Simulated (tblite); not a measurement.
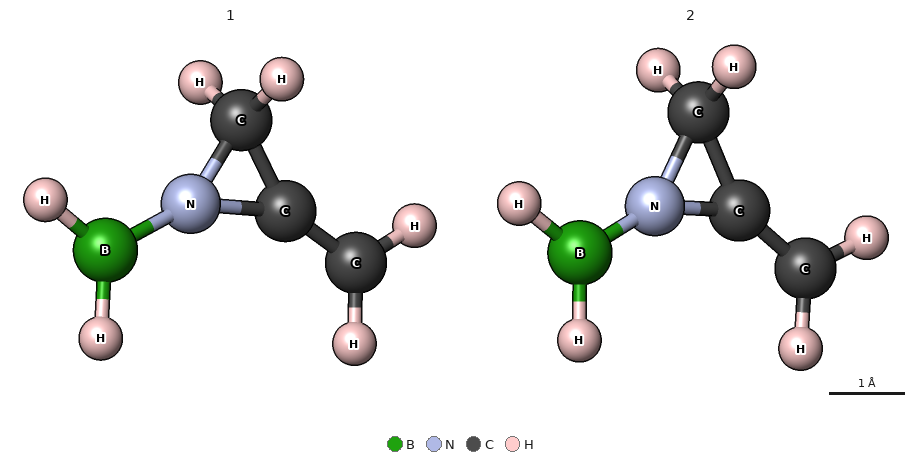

Two geometries of C₃H₆BN, drawn at one scale. One is the start of a relaxation, the other its converged end. A ball-and-stick model, seen at a tilt.

The calculation used GFN2-xTB geometry optimisation, gas phase (tblite). 

Q: Which geometry has the lower energy?

A: Structure 2 is the relaxed one. The atom that moves furthest after the best rigid fit is an H atom (0.30 Å). Largest moves by element: H 0.30 Å, B 0.24 Å, C 0.18 Å, N 0.07 Å. Near-neighbour distances that change, for instance: C–N 1.528 → 1.361 Å, B–N 1.526 → 1.371 Å, C–C 1.403 → 1.460 Å, C–N 1.394 → 1.450 Å. Bond angles that change, for instance: N–C–C 66.3° → 55.8°, H–C–H 123.4° → 114.3°, N–C–C 151.9° → 146.1°. After 36 geometry steps the energy has fallen by 113.8 kJ/mol.

The GFN2-xTB geometry optimisation behind this (11 atoms in its input) took 0.2 s of wall time on one thread of Arm Neoverse N1, with a peak memory of 0.18 GiB. The host was shared with other jobs, which can slow a run.
